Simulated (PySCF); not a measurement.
**Run report: CH₅BO₃Zn, geometry relaxation**

- system: CH₅BO₃Zn
- method: PBE0-D3(BJ)/def2-SVP geometry optimisation, gas phase (PySCF 2.14.0)

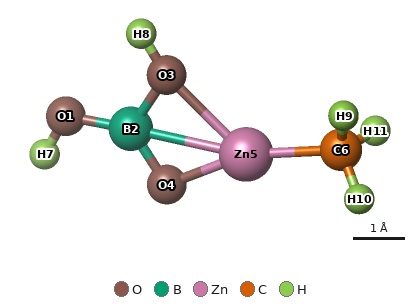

Figure 1. The input geometry (ball-and-stick view, seen at a tilt; atoms are numbered from 1 in the order of the input). Sticks mark near contacts. Bond lengths as drawn: B–O 1.31 to 1.42 Å, B–Zn 2.42 Å, C–H 1.08 Å, C–Zn 2.00 Å, H–O 0.96 Å and O–Zn 1.85 to 2.21 Å.

**The input**
```
{"job": {"xc": "PBE0", "basis": "def2-SVP", "d3": "d3bj", "grid": 2, "kind": "geom"}, "charge": 0, "multiplicity": 1}
O      1.315149    -2.787248    -0.601193
B      0.699173    -1.581978    -0.457743
O      0.880762    -0.900329     0.775473
O     -0.061413    -0.932757    -1.309609
Zn    -0.426215     0.549438    -0.269108
C     -1.145286     2.299128     0.376592
H      1.155829    -3.193919    -1.451071
H      1.432857    -1.359319     1.413752
H     -0.444118     2.764746     1.056664
H     -1.328124     2.984529    -0.440973
H     -2.078614     2.157707     0.907217
```

The first line tells a small driver script what to run in PySCF; the rest is the geometry in Å.

Hardware: 1 CPU thread, shared host.

Command:
```bash
OMP_NUM_THREADS=1 python <driver script> task.json out
```

**The program's output**
```
step   0  E = -2070.18118827  max force = 0.026168
step   1  E = -2070.18290559  max force = 0.017629
step   2  E = -2070.18389754  max force = 0.005443
step   3  E = -2070.18430415  max force = 0.003647
step   4  E = -2070.18441752  max force = 0.003754
step   5  E = -2070.18463431  max force = 0.002241
step   6  E = -2070.18473387  max force = 0.002451
step   7  E = -2070.18479340  max force = 0.001580
step   8  E = -2070.18481519  max force = 0.001077
step   9  E = -2070.18482422  max force = 0.000717
step  10  E = -2070.18483176  max force = 0.000480
step  11  E = -2070.18484262  max force = 0.000658
step  12  E = -2070.18485407  max force = 0.000868
step  13  E = -2070.18486194  max force = 0.000722
step  14  E = -2070.18486471  max force = 0.000327
optimisation converged
```

**Trajectory as extended XYZ (Å, eV, eV/Å), 15 frames, from step=0 to step=14**
```
11
Properties=species:S:1:pos:R:3:forces:R:3 step=0 energy=-56332.49945
O     1.3152   -2.7872   -0.6012    0.2334  -0.0706   0.4174
B     0.6992   -1.5820   -0.4577    0.3739  -0.3295   0.4118
O     0.8808   -0.9003    0.7755    0.1501  -0.3044  -0.0462
O    -0.0614   -0.9328   -1.3096   -0.3446   0.0479  -0.7134
Zn   -0.4262    0.5494   -0.2691   -0.6421   1.3456   0.3048
C    -1.1453    2.2991    0.3766    0.5029  -1.1856  -0.3776
H     1.1558   -3.1939   -1.4511   -0.1331  -0.0096  -0.2979
H     1.4329   -1.3593    1.4138    0.0335   0.0380   0.1192
H    -0.4441    2.7647    1.0567    0.4559   0.2710   0.4200
H    -1.3281    2.9845   -0.4410   -0.0744   0.3391  -0.5481
H    -2.0786    2.1577    0.9072   -0.5554  -0.1419   0.3101
11
Properties=species:S:1:pos:R:3:forces:R:3 step=1 energy=-56332.54618
O     1.2566   -2.7755   -0.7063   -0.0019  -0.0571  -0.0749
B     0.6453   -1.5650   -0.5455   -0.0812   0.1317  -0.0130
O     0.8295   -0.8995    0.6793    0.0772  -0.0230   0.1486
O    -0.1252   -0.9075   -1.4142   -0.1578   0.4986   0.2736
Zn   -0.5348    0.6399   -0.3815    0.3881  -0.9065  -0.3108
C    -1.0400    2.2436    0.5214   -0.3085   0.4443  -0.0715
H     1.0638   -3.1385   -1.5768   -0.0027   0.0248   0.0253
H     1.3783   -1.3426    1.3323    0.0083  -0.0357  -0.0258
H    -0.2645    2.6137    1.2100    0.0441  -0.1079  -0.0452
H    -1.2413    3.0349   -0.2201   -0.0053   0.0398   0.0979
H    -1.9663    2.0959    1.1010    0.0397  -0.0090  -0.0043
11
Properties=species:S:1:pos:R:3:forces:R:3 step=2 energy=-56332.57317
O     1.2525   -2.7766   -0.7155   -0.0149  -0.0126  -0.0482
B     0.6471   -1.5644   -0.5409    0.0317  -0.0006   0.0723
O     0.8431   -0.9134    0.6923    0.0051  -0.0009   0.0167
O    -0.1240   -0.9010   -1.4048   -0.0645   0.2799   0.1997
Zn   -0.5237    0.6237   -0.3798    0.1211  -0.2391  -0.0503
C    -1.0496    2.2548    0.5141   -0.1599   0.0962  -0.1802
H     1.0519   -3.1282   -1.5883   -0.0037   0.0004  -0.0073
H     1.3931   -1.3641    1.3394    0.0027  -0.0473  -0.0520
H    -0.2656    2.6087    1.2001    0.0446  -0.0542  -0.0026
H    -1.2521    3.0558   -0.2152    0.0177   0.0045   0.0349
H    -1.9713    2.1040    1.0981    0.0201  -0.0263   0.0170
11
Properties=species:S:1:pos:R:3:forces:R:3 step=3 energy=-56332.58423
O     1.2441   -2.7772   -0.7324   -0.0075   0.0309   0.0222
B     0.6517   -1.5627   -0.5283    0.0371  -0.0529   0.0206
O     0.8568   -0.9254    0.7093    0.0427  -0.0722   0.0088
O    -0.1209   -0.8840   -1.3788   -0.0042  -0.0004  -0.0224
Zn   -0.5123    0.6175   -0.3653   -0.0734   0.1876   0.0703
C    -1.0584    2.2611    0.5025   -0.0368  -0.0578  -0.1119
H     1.0301   -3.1088   -1.6098   -0.0048   0.0042  -0.0059
H     1.4089   -1.3907    1.3437    0.0162  -0.0419  -0.0147
H    -0.2651    2.5986    1.1865    0.0043   0.0139   0.0183
H    -1.2588    3.0672   -0.2197    0.0189  -0.0064  -0.0062
H    -1.9749    2.1038    1.0920    0.0076  -0.0050   0.0210
11
Properties=species:S:1:pos:R:3:forces:R:3 step=4 energy=-56332.58732
O     1.2411   -2.7761   -0.7369   -0.0123  -0.0071  -0.0346
B     0.6522   -1.5618   -0.5257    0.0487  -0.0456   0.0533
O     0.8666   -0.9389    0.7159    0.0264  -0.0237   0.0331
O    -0.1210   -0.8751   -1.3696    0.0205  -0.0530  -0.0338
Zn   -0.5097    0.6213   -0.3556   -0.0875   0.1930   0.0527
C    -1.0629    2.2657    0.4989    0.0001  -0.0489  -0.0413
H     1.0229   -3.1013   -1.6158    0.0029  -0.0099  -0.0073
H     1.4208   -1.4163    1.3398    0.0031  -0.0294  -0.0273
H    -0.2697    2.6039    1.1835   -0.0104   0.0244   0.0115
H    -1.2607    3.0699   -0.2254    0.0073  -0.0054  -0.0145
H    -1.9782    2.1080    1.0904    0.0013   0.0055   0.0084
11
Properties=species:S:1:pos:R:3:forces:R:3 step=5 energy=-56332.59322
O     1.2320   -2.7823   -0.7632    0.0160  -0.0484  -0.0217
B     0.6613   -1.5673   -0.5114    0.0033  -0.0182  -0.0180
O     0.8961   -0.9775    0.7391    0.0450  -0.0446   0.0465
O    -0.1134   -0.8588   -1.3372    0.0117  -0.0224  -0.0130
Zn   -0.5014    0.6333   -0.3226   -0.0769   0.0786  -0.0489
C    -1.0766    2.2822    0.4921    0.0762   0.0002   0.1152
H     0.9974   -3.0816   -1.6474    0.0057   0.0047   0.0142
H     1.4551   -1.4880    1.3327   -0.0091   0.0068  -0.0065
H    -0.2909    2.6363    1.1793   -0.0293   0.0299  -0.0105
H    -1.2665    3.0739   -0.2469   -0.0245  -0.0056  -0.0292
H    -1.9918    2.1290    1.0850   -0.0181   0.0188  -0.0282
11
Properties=species:S:1:pos:R:3:forces:R:3 step=6 energy=-56332.59593
O     1.2300   -2.7898   -0.7772   -0.0050  -0.0271  -0.0407
B     0.6673   -1.5741   -0.5064   -0.0012   0.0124   0.0077
O     0.9155   -1.0070    0.7505    0.0328  -0.0264   0.0407
O    -0.1086   -0.8499   -1.3187    0.0138  -0.0033   0.0192
Zn   -0.4980    0.6422   -0.3028   -0.0472  -0.0035  -0.0808
C    -1.0846    2.2963    0.4929    0.0833   0.0247   0.1260
H     0.9879   -3.0760   -1.6634    0.0059  -0.0046   0.0017
H     1.4767   -1.5370    1.3246   -0.0095   0.0166   0.0065
H    -0.3093    2.6705    1.1812   -0.0192   0.0123  -0.0186
H    -1.2715    3.0742   -0.2619   -0.0307  -0.0098  -0.0240
H    -2.0041    2.1498    1.0807   -0.0230   0.0087  -0.0378
11
Properties=species:S:1:pos:R:3:forces:R:3 step=7 energy=-56332.59755
O     1.2271   -2.7966   -0.7934   -0.0031  -0.0036  -0.0071
B     0.6747   -1.5808   -0.4981    0.0052   0.0061   0.0139
O     0.9345   -1.0333    0.7648    0.0185  -0.0388  -0.0080
O    -0.1018   -0.8439   -1.2992    0.0006   0.0370   0.0445
Zn   -0.4941    0.6481   -0.2854   -0.0313  -0.0282  -0.0813
C    -1.0906    2.3086    0.4938    0.0585   0.0235   0.0788
H     0.9763   -3.0672   -1.6820    0.0019   0.0027   0.0010
H     1.4967   -1.5774    1.3244   -0.0076   0.0160   0.0108
H    -0.3268    2.7047    1.1819   -0.0055  -0.0013  -0.0141
H    -1.2775    3.0696   -0.2790   -0.0209  -0.0100  -0.0112
H    -2.0171    2.1677    1.0718   -0.0163  -0.0034  -0.0272
11
Properties=species:S:1:pos:R:3:forces:R:3 step=8 energy=-56332.59814
O     1.2266   -2.7998   -0.8000   -0.0067   0.0088  -0.0009
B     0.6791   -1.5842   -0.4929    0.0122   0.0022   0.0276
O     0.9443   -1.0471    0.7725    0.0097  -0.0264  -0.0127
O    -0.0977   -0.8403   -1.2877   -0.0025   0.0264   0.0261
Zn   -0.4930    0.6510   -0.2786   -0.0247  -0.0088  -0.0554
C    -1.0931    2.3149    0.4940    0.0223   0.0067   0.0208
H     0.9717   -3.0619   -1.6899    0.0009   0.0009  -0.0031
H     1.5063   -1.5966    1.3268   -0.0028   0.0067   0.0095
H    -0.3360    2.7234    1.1812    0.0021  -0.0052  -0.0039
H    -1.2821    3.0648   -0.2895   -0.0058  -0.0041  -0.0005
H    -2.0249    2.1751    1.0637   -0.0047  -0.0072  -0.0075
11
Properties=species:S:1:pos:R:3:forces:R:3 step=9 energy=-56332.59838
O     1.2271   -2.8003   -0.8014   -0.0025   0.0049   0.0020
B     0.6820   -1.5851   -0.4885    0.0130  -0.0055   0.0232
O     0.9485   -1.0523    0.7775    0.0056  -0.0136  -0.0054
O    -0.0948   -0.8391   -1.2818   -0.0021   0.0142   0.0118
Zn   -0.4935    0.6522   -0.2783   -0.0211   0.0103  -0.0368
C    -1.0943    2.3168    0.4922   -0.0030  -0.0045  -0.0100
H     0.9705   -3.0579   -1.6922    0.0012   0.0014  -0.0011
H     1.5100   -1.6026    1.3315   -0.0016  -0.0007   0.0021
H    -0.3399    2.7301    1.1788    0.0032  -0.0040   0.0031
H    -1.2854    3.0619   -0.2957    0.0037   0.0017   0.0048
H    -2.0286    2.1756    1.0574    0.0036  -0.0044   0.0064
11
Properties=species:S:1:pos:R:3:forces:R:3 step=10 energy=-56332.59859
O     1.2292   -2.8000   -0.7993    0.0003   0.0001   0.0005
B     0.6846   -1.5852   -0.4843    0.0087  -0.0087   0.0134
O     0.9503   -1.0540    0.7815    0.0040   0.0012   0.0108
O    -0.0920   -0.8391   -1.2782    0.0016  -0.0022  -0.0020
Zn   -0.4955    0.6530   -0.2821   -0.0174   0.0247  -0.0221
C    -1.0961    2.3173    0.4885   -0.0186  -0.0122  -0.0239
H     0.9725   -3.0555   -1.6906    0.0018   0.0007   0.0003
H     1.5109   -1.6035    1.3370    0.0001  -0.0075  -0.0043
H    -0.3423    2.7314    1.1751    0.0025  -0.0020   0.0065
H    -1.2891    3.0612   -0.3000    0.0087   0.0058   0.0067
H    -2.0312    2.1737    1.0519    0.0083   0.0001   0.0141
11
Properties=species:S:1:pos:R:3:forces:R:3 step=11 energy=-56332.59888
O     1.2344   -2.7993   -0.7930    0.0046  -0.0069  -0.0015
B     0.6892   -1.5851   -0.4771   -0.0010  -0.0093  -0.0043
O     0.9520   -1.0547    0.7882    0.0021   0.0196   0.0316
O    -0.0868   -0.8404   -1.2741    0.0083  -0.0198  -0.0123
Zn   -0.5000    0.6546   -0.2914   -0.0108   0.0338  -0.0075
C    -1.1005    2.3175    0.4806   -0.0301  -0.0178  -0.0268
H     0.9790   -3.0529   -1.6853    0.0022  -0.0001   0.0021
H     1.5110   -1.6030    1.3463    0.0016  -0.0150  -0.0125
H    -0.3463    2.7300    1.1676    0.0015   0.0008   0.0072
H    -1.2956    3.0626   -0.3061    0.0112   0.0087   0.0065
H    -2.0350    2.1701    1.0440    0.0104   0.0060   0.0175
11
Properties=species:S:1:pos:R:3:forces:R:3 step=12 energy=-56332.59920
O     1.2426   -2.7985   -0.7829    0.0067  -0.0104  -0.0030
B     0.6956   -1.5849   -0.4675   -0.0113  -0.0057  -0.0202
O     0.9539   -1.0552    0.7975   -0.0006   0.0324   0.0446
O    -0.0790   -0.8428   -1.2696    0.0146  -0.0297  -0.0145
Zn   -0.5065    0.6572   -0.3051   -0.0028   0.0303   0.0019
C    -1.1081    2.3178    0.4688   -0.0298  -0.0178  -0.0152
H     0.9902   -3.0509   -1.6764    0.0022  -0.0009   0.0030
H     1.5109   -1.6037    1.3573    0.0028  -0.0190  -0.0174
H    -0.3526    2.7268    1.1566    0.0009   0.0030   0.0039
H    -1.3050    3.0667   -0.3137    0.0093   0.0083   0.0038
H    -2.0407    2.1669    1.0345    0.0080   0.0094   0.0131
11
Properties=species:S:1:pos:R:3:forces:R:3 step=13 energy=-56332.59941
O     1.2516   -2.7979   -0.7726    0.0050  -0.0073  -0.0024
B     0.7022   -1.5847   -0.4581   -0.0136  -0.0017  -0.0225
O     0.9562   -1.0562    0.8073   -0.0036   0.0300   0.0371
O    -0.0707   -0.8452   -1.2653    0.0143  -0.0218  -0.0076
Zn   -0.5128    0.6601   -0.3180    0.0032   0.0131   0.0031
C    -1.1173    2.3187    0.4570   -0.0165  -0.0109   0.0037
H     1.0026   -3.0499   -1.6671    0.0015  -0.0008   0.0025
H     1.5117   -1.6078    1.3658    0.0028  -0.0157  -0.0149
H    -0.3602    2.7243    1.1455    0.0006   0.0032  -0.0016
H    -1.3145    3.0718   -0.3212    0.0038   0.0043  -0.0004
H    -2.0475    2.1662    1.0263    0.0025   0.0076   0.0031
11
Properties=species:S:1:pos:R:3:forces:R:3 step=14 energy=-56332.59949
O     1.2568   -2.7976   -0.7675    0.0017  -0.0019  -0.0005
B     0.7058   -1.5847   -0.4534   -0.0078   0.0012  -0.0110
O     0.9580   -1.0578    0.8132   -0.0044   0.0155   0.0168
O    -0.0656   -0.8460   -1.2628    0.0079  -0.0055  -0.0008
Zn   -0.5154    0.6618   -0.3228    0.0041  -0.0022   0.0000
C    -1.1233    2.3197    0.4512   -0.0025  -0.0030   0.0113
H     1.0096   -3.0496   -1.6625    0.0009  -0.0004   0.0009
H     1.5132   -1.6133    1.3681    0.0017  -0.0080  -0.0073
H    -0.3656    2.7247    1.1397    0.0004   0.0016  -0.0036
H    -1.3196    3.0741   -0.3259   -0.0005   0.0002  -0.0025
H    -2.0526    2.1682    1.0222   -0.0013   0.0026  -0.0032
```

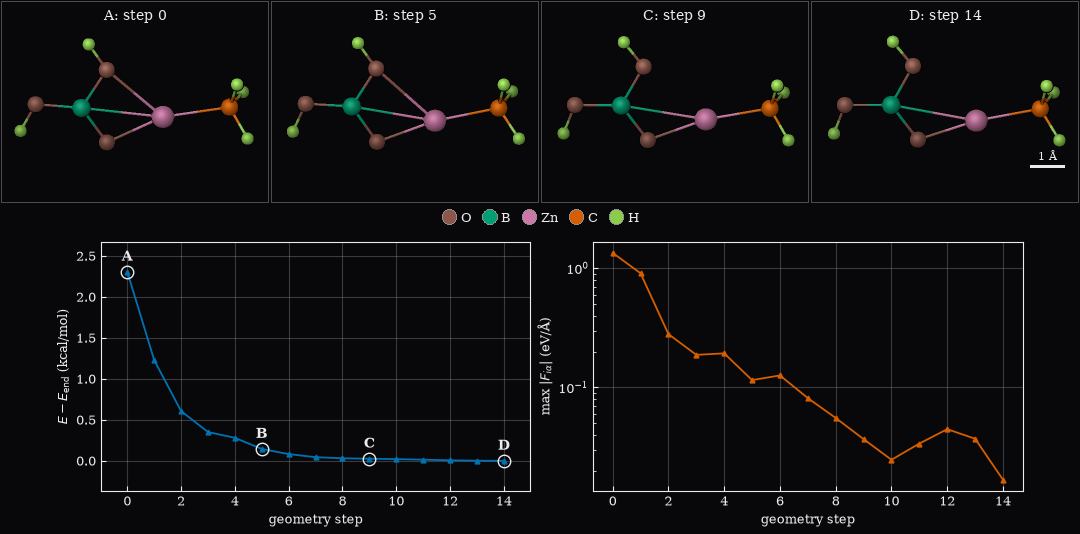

Figure 2. Frames of the relaxation (ball-and-stick view, seen at a tilt) above the curves, on which the letters mark them (steps are counted from 0).

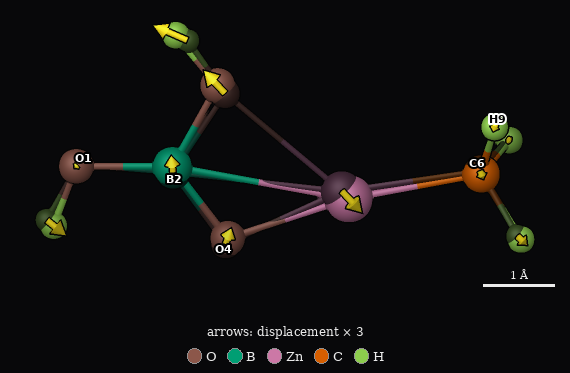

Figure 3. Start (faint) and end (solid) with the displacements as yellow arrows, magnified 3 times (ball-and-stick view, seen at a tilt). The two geometries are laid on each other by the best rigid fit. Over 14 geometry steps the energy falls by 2.31 kcal/mol. Largest force component: 1.3 eV/Å at the start, 0.017 eV/Å at the end. The atom that moves furthest after the best rigid fit is H8 (0.19 Å). Largest moves by element: H 0.19 Å, O 0.16 Å, Zn 0.16 Å, B 0.09 Å, C 0.05 Å. Among the contacts that change: O3–Zn5 2.214 → 2.533 Å, B2–Zn5 2.418 → 2.560 Å, Zn5–C6 1.999 → 1.928 Å, B2–O4 1.314 → 1.340 Å. Among the angles that change: O1–B2–Zn5 178.3° → 168.9°, O4–Zn5–C6 162.8° → 172.2°, O3–B2–Zn5 64.5° → 73.0°. (Atoms are counted from 1 in the order of the input.)

**Results in brief**

| quantity | value |
| --- | --- |
| outcome | converged |
| total energy | −2070.184865 hartree |
| dipole moment | 0.65 D |
| point group | C1 |
| wall time | 3.6 min |
| peak memory | 0.62 GiB |

Hardware used: one thread of Arm Neoverse N1. The machine was shared with other jobs.
